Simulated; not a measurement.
# Scatterers in a linear Ge chain

Which defect blocks the current most, and in which spin?

Program: an electronic-structure code. Level of theory: DFT RPBE, plane waves, PAW; relaxation of a chain's period, in the first sound run; inputs show where later runs differ. Results are calculated unless marked as measured.

## 1. The structure

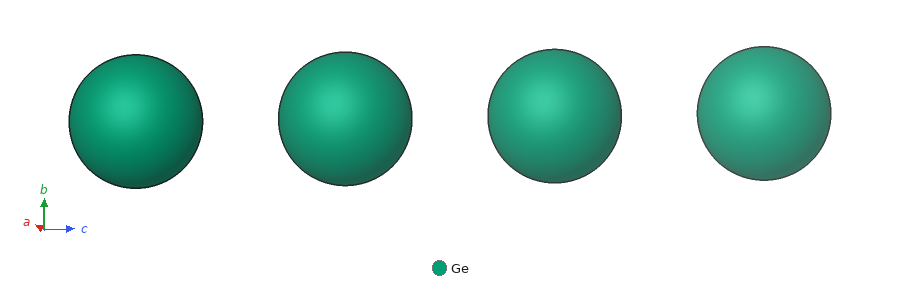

Start, viewed from the side, with the c axis across the page; germanium teal. 1×1×3 cells are drawn. Some periodic images of atoms are drawn too.

The cell holds 1 atom: 1 Ge. Cell: a = 7.500 Å, b = 7.500 Å, c = 2.232 Å, α = 90.0°, β = 90.0°, γ = 90.0°. Vacuum lies along a and b. The structure's axis is c.

## 2. Relaxation of atoms and period

Band widths follow the bond lengths, so the chain is relaxed first. The atoms and the third cell vector are free; the box across stays fixed as vacuum. Moments are seeded so that a magnetic state can form if it lies lower. A Fermi-Dirac smearing is set since the result may be a metal. The pressure printed is a third of the stress's trace over the whole box, vacuum included; only the stress along the axis is relaxed.

The input, input.yaml:

```yaml
crystal:
  lattice:
    - [7.5, 0.0, 0.0]
    - [0.0, 7.5, 0.0]
    - [0.0, 0.0, 2.232]
  atoms:
    - { symbol: Ge, position: [0.5, 0.5, 0.0], spin: 0.3 }
magnetization:
  spin_polarized: true
kpoints:
  mp_grid: { grid: [1, 1, 36] }
scf:
  occupations: { method: fermi_dirac, width: 0.05 }
hamiltonian:
  xc: rpbe
relax:
  cell: { fix: [a, b, alpha, beta, gamma] }
  max_steps: 60
```

Command:

```console
dft run input.yaml --threads 4 --pin off --max-ram 8192MiB --backend cpu --events-out ev --progress --plain --runs-dir out
```

Numbers of over 12 decimals in the logs are rounded to 6 here.

What it wrote:

```text
Engine: dft, x86_64-unknown-linux-gnu
Pseudopotentials: kind: paw
Pseudopotential: Ge, paw, valence charge 14, recommended cutoff 420 eV (normal), Ge.paw
Functional definition: RPBE
  parameter kappa = 0.804
  parameter beta = 0.066725
  exchange = rpbe_x(kappa = kappa, mu = beta*pi^2/3)
  correlation = pbe_c(beta = beta)
Crystal: 1 atoms, lattice volume = 125.550 Å³
Basis set: ecut = 420 eV, 2463 PW (Γ), exchange–correlation on 108×108×30 points (8 copies of the dense FFT grid, shifted against one another)
Bands: 12, of which v1, the nominal top of the filled ones, is band 7 counted from 1 (6 counted from 0)
Symmetry: 16 space group operations
Space group: P4/mmm (ITA 123), of the structure as read, at distance tolerance 5.0e-5 Å
Magnetic group: BNS 123.339 (UNI 999), of the structure as read, at distance tolerance 5.0e-5 Å
k-points: 19 of 36
Non-local potential: Ge, projectors of the file, l = 0: 2, l = 1: 2, l = 2: 3, l = 3: 1
PAW form: soft (Blöchl's): semilocal exchange-correlation on the pseudo side does not see the compensation charge
PAW frozen core: Ge, regenerated for the run's functional, and the local potential with it (the file was generated under x = pbe(κ = 0.804, μ = 0.219515), c = pbe(β = 0.066725))
PAW one-centre angular grid: Ge, 590 points (default); XC on 64 Gauss nodes
Initial density: superposition of atomic densities (neutral atoms: chi_scale 0, normalization atom)
Starting moments: Σ|m| = 0.3 μB on 1 of 1 site
Initial wavefunctions: pseudopotential atomic-orbital guess
Functional: x = rpbe, c = pbe(β = 0.066725)
iter 1 solved again at ethr=1.61e-3 eV; its pass at ethr=3.10e-3 eV (dr2=2.26e-1 eV) is discarded
SCF iter   1: F=—  HF=-4299.262210 eV  |F-HF|=—  |Δ(HF+E_count)|=         —  Δρ=1.38e-2 (↑1.31e-2 ↓1.38e-2)  dr2=2.30e-1  dr2_m=1.75e-1  M=0.041 μB ∫|m|=0.041 μB  β_m=0.30  ethr=1.61e-3  ⟨swp⟩=1.0  Hψ=3549  notcnv=0
preconditioner: auto → Resta (q_TF=auto, 1.893 Å⁻¹)  ε∞=1.4  [insulator: Δε(μ)=0.270 eV  Ē_g=10.523 eV  σ=0.050 eV  W_gap=0.69  n_scr=20 (ndim 8)  ℏωp=6.6 eV  f_vac=0.652  D(μ)=0.87/eV (n_scr^D=4)  ε∞_Penn≈1.4  vacuum switching on, ρ_ref=8.0e-3 e/Å³]
spin=Collinear: Resta preconditioning applied to the charge; magnetization (m = ρ↑ − ρ↓) channel mixes plain (no charge-response kernel on spin).
SCF iter   2: F=—  HF=-4299.221766 eV  |F-HF|=—  |Δ(HF+E_count)|=   4.04e-2  Δρ=9.62e-3 (↑9.20e-3 ↓9.62e-3)  dr2=9.06e-2  dr2_m=8.71e-2  M=0.037 μB ∫|m|=0.037 μB  β_m=0.30  ethr=1.61e-3  ⟨swp⟩=2.0  Hψ=618  notcnv=0
preconditioner: auto → LDOS  [metal: Δε(μ)=0.092 eV  Ē_g=10.369 eV  σ=0.050 eV  W_gap=0.38  n_scr=20 (ndim 8)  ℏωp=6.6 eV  f_vac=0.660  D(μ)=0.82/eV (n_scr^D=4)]
spin=Collinear: LDOS preconditioning applied to the charge; magnetization (m = ρ↑ − ρ↓) channel mixes plain (no charge-response kernel on spin).
SCF iter   3: F=—  HF=-4299.199353 eV  |F-HF|=—  |Δ(HF+E_count)|=   2.24e-2  Δρ=6.33e-3 (↑6.06e-3 ↓6.33e-3)  dr2=2.68e-3  dr2_m=4.34e-2  M=0.030 μB ∫|m|=0.030 μB  β_m=0.30  ethr=6.47e-4  ⟨swp⟩=2.6  Hψ=809  notcnv=0
SCF iter   4: F=—  HF=-4299.200458 eV  |F-HF|=—  |Δ(HF+E_count)|=   1.10e-3  Δρ=4.52e-3 (↑4.19e-3 ↓4.52e-3)  dr2=6.02e-4  dr2_m=2.16e-2  M=0.024 μB ∫|m|=0.024 μB  β_m=0.30  ethr=1.91e-5  ⟨swp⟩=2.6  Hψ=770  notcnv=0  defer=2
SCF iter   5: F=—  HF=-4299.201469 eV  |F-HF|=—  |Δ(HF+E_count)|=   1.01e-3  Δρ=3.13e-3 (↑2.98e-3 ↓3.13e-3)  dr2=3.64e-5  dr2_m=1.07e-2  M=0.020 μB ∫|m|=0.020 μB  β_m=0.30  ethr=4.30e-6  ⟨swp⟩=2.7  Hψ=710  notcnv=0  defer=2
SCF iter   6: F=—  HF=-4299.202083 eV  |F-HF|=—  |Δ(HF+E_count)|=   6.13e-4  Δρ=2.16e-3 (↑2.16e-3 ↓2.15e-3)  dr2=4.45e-6  dr2_m=5.35e-3  M=0.016 μB ∫|m|=0.016 μB  β_m=0.30  ethr=2.60e-7  ⟨swp⟩=2.0  Hψ=787  notcnv=0  defer=2
SCF iter   7: F=—  HF=-4299.202393 eV  |F-HF|=—  |Δ(HF+E_count)|=   3.10e-4  Δρ=1.53e-3 (↑1.53e-3 ↓1.51e-3)  dr2=6.65e-7  dr2_m=2.67e-3  M=0.013 μB ∫|m|=0.014 μB  β_m=0.30  ethr=3.18e-8  ⟨swp⟩=2.5  Hψ=781  notcnv=0  defer=2
Mixer restart at iter 7: flushing history
spin-set hold released at iteration 7 (site moments contracting): the magnetisation degrees of freedom join the quasi-Newton model from the next iteration; the mixer history was flushed
SCF iter   8: F=—  HF=-4299.202552 eV  |F-HF|=—  |Δ(HF+E_count)|=   1.59e-4  Δρ=1.08e-3 (↑1.08e-3 ↓1.07e-3)  dr2=3.50e-7  dr2_m=1.33e-3  M=0.011 μB ∫|m|=0.011 μB  β_m=0.65  ethr=4.75e-9  ⟨swp⟩=2.1  Hψ=716  notcnv=0  defer=2
SCF iter   9: F=—  HF=-4299.202758 eV  |F-HF|=—  |Δ(HF+E_count)|=   2.06e-4  Δρ=6.02e-5 (↑5.94e-5 ↓6.02e-5)  dr2=6.49e-8  dr2_m=4.10e-6  M=0.003 μB ∫|m|=0.004 μB  β_m=0.82  ethr=2.50e-9  ⟨swp⟩=3.0  Hψ=828  notcnv=0  defer=2
SCF iter  10: F=—  HF=-4299.202772 eV  |F-HF|=—  |Δ(HF+E_count)|=   1.36e-5  Δρ=3.19e-5 (↑3.19e-5 ↓2.94e-5)  dr2=2.90e-8  dr2_m=1.07e-6  M=0.002 μB ∫|m|=0.002 μB  β_m=0.91  ethr=4.63e-10  ⟨swp⟩=4.7  Hψ=1376  notcnv=0
SCF iter  11: F=—  HF=-4299.202775 eV  |F-HF|=—  |Δ(HF+E_count)|=   2.84e-6  Δρ=1.09e-5 (↑8.44e-6 ↓1.09e-5)  dr2=1.67e-7  dr2_m=4.42e-8  M=0.000 μB ∫|m|=0.000 μB  β_m=0.73  ethr=2.07e-10  ⟨swp⟩=4.4  Hψ=1368  notcnv=0
SCF iter  12: F=—  HF=-4299.202774 eV  |F-HF|=—  |Δ(HF+E_count)|=   1.60e-7  Δρ=2.19e-6 (↑2.19e-6 ↓2.16e-6)  dr2=4.18e-10  dr2_m=5.31e-9  M=0.000 μB ∫|m|=0.000 μB  β_m=0.87  ethr=2.07e-10  ⟨swp⟩=2.0  Hψ=1585  notcnv=0
SCF iter  13: F=-4299.202774 eV  HF=-4299.202774 eV  |F-HF|=1.00e-11  |Δ(HF+E_count)|=   1.50e-8  Δρ=8.27e-8 (↑4.60e-8 ↓8.27e-8)  dr2=5.60e-12  dr2_m=3.89e-12  M=0.000 μB ∫|m|=0.000 μB  ethr=2.98e-12  ⟨swp⟩=3.1  Hψ=1063  notcnv=0
WARN: the starting moments were not kept: the SCF closed with an absolute magnetisation of 2.1e-6 μB, where they sum to 0.3 μB in size (1 site). That is at most 0.1 of that sum. Measured as dr2_m measures the in/out step, that magnetisation stands 1.1e-12 eV from none, at or under the dr2_threshold of 1.0e-7 eV: it is no larger than a step whose dr2_m would equal this threshold. The system may hold no moment; this SC [...]
SCF 1 converged in 13 iterations: F = -4299.202774 eV  dr2 = 5.60e-12
  greatest PAW one-centre occupation: 0.998 electrons in one spin orbital (limit 2), on the Ge atom at site 0 (counted from 0), in its partial waves of l = 2
relax step   1: F+E_penalty+E_count = -4299.20277439 eV  Δ(F+E_penalty+E_count) = +0.000e0 eV  max|allowed force component| = 0.000e0 eV/Å  Δτ_max = 0.0000 Å  P = +1.526 GPa  Ω = 125.550 Å³  fix = [a, b, alpha, beta, gamma]  reactions: a +0.180, b +0.180 GPa  (13 SCF iters, dr2 threshold 1.00e-7 eV, accepted)
Crystal: 1 atoms, lattice volume = 129.467 Å³
[...]
SCF iter   2: F=—  HF=-4299.299278 eV  |F-HF|=—  |Δ(HF+E_count)|=   1.14e-2  Δρ=2.69e-4 (↑2.69e-4 ↓2.69e-4)  dr2=9.88e-6  dr2_m=7.78e-12  M=-0.000 μB ∫|m|=0.000 μB  β_m=0.36  ethr=4.97e-7  ⟨swp⟩=2.2  Hψ=729  notcnv=0
SCF iter   3: F=—  HF=-4299.311092 eV  |F-HF|=—  |Δ(HF+E_count)|=   1.18e-2  Δρ=1.49e-4 (↑1.49e-4 ↓1.49e-4)  dr2=7.89e-6  dr2_m=4.45e-12  M=-0.000 μB ∫|m|=0.000 μB  β_m=0.68  ethr=7.05e-8  ⟨swp⟩=2.4  Hψ=752  notcnv=0
SCF iter   4: F=—  HF=-4299.316601 eV  |F-HF|=—  |Δ(HF+E_count)|=   5.51e-3  Δρ=5.63e-5 (↑5.63e-5 ↓5.63e-5)  dr2=3.81e-6  dr2_m=1.53e-12  M=-0.000 μB ∫|m|=0.000 μB  β_m=0.63  ethr=5.63e-8  ⟨swp⟩=3.1  Hψ=957  notcnv=0
SCF iter   5: F=—  HF=-4299.316885 eV  |F-HF|=—  |Δ(HF+E_count)|=   2.84e-4  Δρ=1.36e-5 (↑1.36e-5 ↓1.36e-5)  dr2=2.62e-7  dr2_m=5.00e-13  M=-0.000 μB ∫|m|=0.000 μB  β_m=0.57  ethr=2.72e-8  ⟨swp⟩=3.2  Hψ=946  notcnv=0
SCF iter   6: F=—  HF=-4299.316895 eV  |F-HF|=—  |Δ(HF+E_count)|=   9.80e-6  Δρ=4.19e-6 (↑4.18e-6 ↓4.19e-6)  dr2=1.67e-7  dr2_m=2.48e-13  M=-0.000 μB ∫|m|=0.000 μB  β_m=0.78  ethr=1.87e-9  ⟨swp⟩=2.1  Hψ=541  notcnv=0
SCF iter   7: F=—  HF=-4299.316894 eV  |F-HF|=—  |Δ(HF+E_count)|=   9.41e-7  Δρ=7.09e-7 (↑7.09e-7 ↓7.04e-7)  dr2=6.45e-9  dr2_m=4.79e-14  M=-0.000 μB ∫|m|=0.000 μB  β_m=0.77  ethr=1.19e-9  ⟨swp⟩=2.0  Hψ=538  notcnv=0
SCF iter   8: F=—  HF=-4299.316894 eV  |F-HF|=—  |Δ(HF+E_count)|=   6.70e-8  Δρ=2.57e-7 (↑2.57e-7 ↓2.54e-7)  dr2=1.01e-9  dr2_m=1.87e-14  M=-0.000 μB ∫|m|=0.000 μB  β_m=0.88  ethr=4.61e-11  ⟨swp⟩=2.0  Hψ=538  notcnv=0
SCF iter   9: F=—  HF=-4299.316894 eV  |F-HF|=—  |Δ(HF+E_count)|=   1.85e-9  Δρ=3.31e-8 (↑3.31e-8 ↓3.19e-8)  dr2=1.81e-11  dr2_m=4.28e-15  M=-0.000 μB ∫|m|=0.000 μB  β_m=0.94  ethr=7.22e-12  ⟨swp⟩=2.0  Hψ=538  notcnv=0
SCF iter  10: F=—  HF=-4299.317058 eV  |F-HF|=—  |Δ(HF+E_count)|=   1.64e-4  Δρ=2.37e-6 (↑2.37e-6 ↓2.37e-6)  dr2=4.43e-8  dr2_m=1.18e-15  M=-0.000 μB ∫|m|=0.000 μB  β_m=0.94  ethr=1.00e-12  ⟨swp⟩=9.1  Hψ=2313  notcnv=0
SCF iter  11: F=—  HF=-4299.317058 eV  |F-HF|=—  |Δ(HF+E_count)|=  5.46e-11  Δρ=2.37e-6 (↑2.37e-6 ↓2.37e-6)  dr2=4.44e-8  dr2_m=1.88e-15  M=-0.000 μB ∫|m|=0.000 μB  β_m=0.59  ethr=1.00e-12  ⟨swp⟩=2.0  Hψ=576  notcnv=0
SCF iter  12: F=—  HF=-4299.317058 eV  |F-HF|=—  |Δ(HF+E_count)|=  4.24e-10  Δρ=2.37e-6 (↑2.37e-6 ↓2.37e-6)  dr2=4.44e-8  dr2_m=1.42e-15  M=-0.000 μB ∫|m|=0.000 μB  β_m=0.38  ethr=1.00e-12  ⟨swp⟩=1.0  Hψ=456  notcnv=0
SCF iter  13: F=—  HF=-4299.317058 eV  |F-HF|=—  |Δ(HF+E_count)|=   1.00e-9  Δρ=2.36e-6 (↑2.36e-6 ↓2.36e-6)  dr2=4.40e-8  dr2_m=3.14e-15  M=-0.000 μB ∫|m|=0.000 μB  β_m=0.23  ethr=1.00e-12  ⟨swp⟩=1.4  Hψ=488  notcnv=0
SCF iter  14: F=—  HF=-4299.317058 eV  |F-HF|=—  |Δ(HF+E_count)|=  3.17e-10  Δρ=2.36e-6 (↑2.36e-6 ↓2.36e-6)  dr2=4.42e-8  dr2_m=3.39e-15  M=-0.000 μB ∫|m|=0.000 μB  β_m=0.15  ethr=1.00e-12  ⟨swp⟩=1.0  Hψ=456  notcnv=0
SCF iter  15: F=—  HF=-4299.317058 eV  |F-HF|=—  |Δ(HF+E_count)|=   1.69e-9  Δρ=2.35e-6 (↑2.35e-6 ↓2.35e-6)  dr2=4.36e-8  dr2_m=4.64e-15  M=-0.000 μB ∫|m|=0.000 μB  β_m=0.08  ethr=1.00e-12  ⟨swp⟩=1.4  Hψ=488  notcnv=0
SCF iter  16: F=—  HF=-4299.317058 eV  |F-HF|=—  |Δ(HF+E_count)|=   1.22e-9  Δρ=2.35e-6 (↑2.34e-6 ↓2.35e-6)  dr2=4.34e-8  dr2_m=9.46e-15  M=-0.000 μB ∫|m|=0.000 μB  β_m=0.04  ethr=1.00e-12  ⟨swp⟩=1.6  Hψ=498  notcnv=0
SCF iter  17: F=—  HF=-4299.317058 eV  |F-HF|=—  |Δ(HF+E_count)|=   3.66e-9  Δρ=2.39e-6 (↑2.39e-6 ↓2.39e-6)  dr2=4.53e-8  dr2_m=4.66e-15  M=0.000 μB ∫|m|=0.000 μB  β_m=0.02  ethr=1.00e-12  ⟨swp⟩=2.0  Hψ=538  notcnv=0
SCF iter  18: F=—  HF=-4299.317058 eV  |F-HF|=—  |Δ(HF+E_count)|=   2.10e-7  Δρ=2.33e-6 (↑2.31e-6 ↓2.33e-6)  dr2=1.32e-9  dr2_m=4.06e-11  M=-0.000 μB ∫|m|=0.000 μB  β_m=0.36  ethr=1.00e-12  ⟨swp⟩=3.3  Hψ=830  notcnv=0
SCF iter  19: F=—  HF=-4299.317058 eV  |F-HF|=—  |Δ(HF+E_count)|=   1.25e-7  Δρ=1.49e-6 (↑1.47e-6 ↓1.49e-6)  dr2=5.69e-10  dr2_m=2.75e-11  M=-0.000 μB ∫|m|=0.000 μB  β_m=0.60  ethr=1.00e-12  ⟨swp⟩=2.2  Hψ=742  notcnv=0
SCF iter  20: F=—  HF=-4299.317058 eV  |F-HF|=—  |Δ(HF+E_count)|=   1.81e-7  Δρ=2.93e-7 (↑2.79e-7 ↓2.93e-7)  dr2=2.59e-11  dr2_m=9.76e-12  M=-0.000 μB ∫|m|=0.000 μB  β_m=0.64  ethr=1.00e-12  ⟨swp⟩=3.0  Hψ=650  notcnv=0
SCF iter  21: F=-4299.317058 eV  HF=-4299.317058 eV  |F-HF|=2.51e-10  |Δ(HF+E_count)|=   7.22e-8  Δρ=5.93e-8 (↑5.42e-8 ↓5.93e-8)  dr2=2.04e-12  dr2_m=3.28e-12  M=-0.000 μB ∫|m|=0.000 μB  ethr=1.00e-12  ⟨swp⟩=3.9  Hψ=1849  notcnv=0
the starting moments were not kept: the SCF closed with an absolute magnetisation of 6.4e-6 μB, where they sum to 0.3 μB in size (1 site). That is at most 0.1 of that sum. Measured as dr2_m measures the in/out step, that magnetisation stands 3.8e-12 eV from none, at or under the dr2_threshold of 1.0e-11 eV: it is no larger than a step whose dr2_m would equal this threshold.
SCF 7 converged in 21 iterations: F = -4299.317058 eV  dr2 = 2.04e-12
relax step   7: F+E_penalty+E_count = -4299.31705802 eV  Δ(F+E_penalty+E_count) = -4.656e-4 eV  max|allowed force component| = 0.000e0 eV/Å  Δτ_max = 0.0000 Å  P = +0.130 GPa  Ω = 133.543 Å³  fix = [a, b, alpha, beta, gamma]  reactions: a +0.184, b +0.184 GPa  stress off target by 2.30e-2 GPa on what of the cell is left free  SCF on the basis re-selected at this cell (its energy is not comparable with the rows above)  (21 SCF iters)
basis re-selected at this cell: Δ(F+E_penalty+E_count) = -4.656e-4 eV, ΔP = +0.006 GPa vs the last step (what re-selecting the basis moved, of the pressure what is left beyond the Pulay correction that the steps carried, after the strain that the cell walked since its last selection, with what the two solves' SCF thresholds leave and, on support functions, any second-order correction that the steps lacked; it is no measure of the basis error at this ecutwfc). The dense FFT grid was sized anew with the basis: this SCF ran on 54×54×16 points, the steps before it on 54×54×15, so part of this shift can come from that change (see relax.cell in the input reference). [rest of the remark cut]
SCF converged after 21 iterations
Magnetization: -0.0000 μB (7.0000 up, 7.0000 down)
Absolute magnetization: 0.0000 μB (∫|ρ↑−ρ↓|, with the PAW one-centre terms)
Spin contamination: 0.0000 ħ² per cell (⟨S²⟩ above its minimum at these occupations)
Per-site moments (μB) at R_I (Å): [(-1.536730016317633e-6, 0.979316)]
Free energy (F): -4299.317058 eV
Harris-Foulkes:  -4299.317058 eV  (|F-HF|=2.51e-10)
Internal energy: -4299.309474 eV  (E = F + TS)
E sigma→0 (E₀):  -4299.313266 eV
Entropy (-TS):   -0.007584 eV (-7.584 meV/atom)
Fermi energy:    -2.545038 eV
--- Per-component energies (eV) ---
  E_band       = -296.757116
  E_kinetic    = 108.656103
  E_local      = -4343.782623  (includes V_loc(G=0)·N_el)
  E_nonlocal   = 414.968162
  E_hartree    = 1945.364739
  E_xc         = -73.992339
  E_vxc        = -61.868824  (∫ρ·V_xc dr)
  E_paw        = -2022.019801  (= ΣΔE_a)
  E_vpaw       = -305.459773  (= ΣTr[D̂ρ^β])
  E_aug_tail   = 0.000304  (compensation charges beyond the density's cutoff)
  E_ewald      = -328.322111
  E_core_change = -0.181906  (= ΣΔE_core)
  E_smearing   = -0.007584  (= −TS)
  E_closure    = 0.000000  (closes the sum)
  Σ components = -4299.317058   (vs F -4299.317058, Δ=0.00e0)
--- Forces (eV/Å), atoms counted from 1 ---
  atom   1  Ge     0.00000000     0.00000000     0.00000000
  max |Σ_I F_I| component: 1.01e-28 eV/Å
--- Stress (GPa, compression-positive) ---
        0.183727       0.000000       0.000000
        0.000000       0.183727       0.000000
        0.000000       0.000000       0.023029
  P = ⅓ Tr σ = 0.1302 GPa (1.302 kbar)
--- Relaxed structure (6 steps of the walk, 6 accepted, 1 SCFs on fresh bases) ---
  F+E_penalty+E_count = -4299.31705802 eV   max|allowed force component| = 0.000e0 eV/Å   (the final SCF, on the basis selected at the relaxed cell)
  cell:  # Å, volume = 133.5430 Å³
    - [7.5, 0.0, 0.0]
    - [0.0, 7.5, 0.0]
    - [0.0, 0.0, 2.374099]
  atoms:
    - { symbol: Ge, position: [0.5, 0.5, 0.0] }
```

Wall time 5.9 s (4 threads of Intel Xeon Platinum 8559C (Emerald Rapids), shared host); peak memory 0.46 GiB; 19 s of CPU time.

Step by step:

```
step  energy less that of the first step (eV)  largest force component (eV/Å)  pressure (GPa)  volume (Å³)
   1                                   0.0000                          0.0000            1.53       125.55
   2                                  -0.0846                          0.0000            0.94       129.47
   3                                  -0.1119                          0.0000            0.00       134.92
   4                                  -0.1133                          0.0000            0.05       134.18
   5                                  -0.1134                          0.0000            0.20       133.04
   6                                  -0.1138                          0.0000            0.12       133.54
  7*                                  -0.1143                          0.0000            0.13       133.54
```

Relaxation steps marked * repeat the geometry before them on a plane-wave basis chosen anew for their cell, so energy and pressure can jump there.

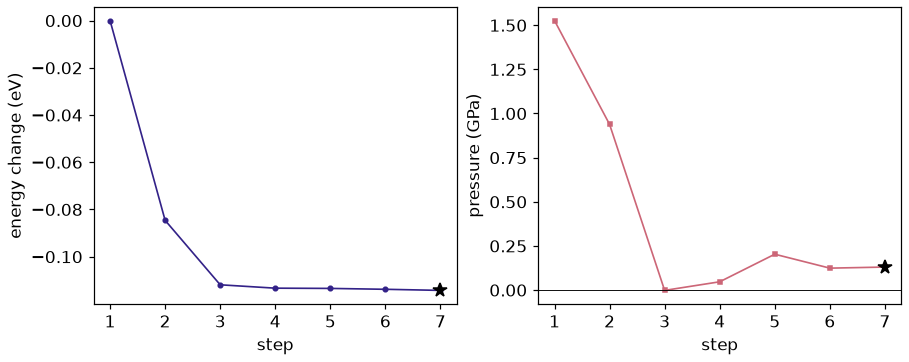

Energy and pressure along the relaxation. Stars mark steps on a basis chosen anew.

```
cell as run  before  after  change
      c (Å)   2.232  2.374  +6.4 %
```

Final coordinates:

```
Ge
1.0
     7.50000    0.00000    0.00000
     0.00000    7.50000    0.00000
     0.00000    0.00000    2.37410
Ge
1
Direct
  0.50000 0.50000 0.00000
```

Numbers from this step:

```
energy at zero smearing    : -4299.3133 eV
cell length along the wire : 2.374 Å
```

The cell's length comes to 2.374 Å with no moment.

(Continued in part 2 of 6.)

[Logs are printed without paths, hosts, clocks, repeated set-up lines and the standing remarks that a program may print on its own settings, such as how far it seeks lower states.]

[Hosts, paths, dates, database ids (printed as entryN), source tags and the programs' standing remarks are cut or masked in the printed files.]
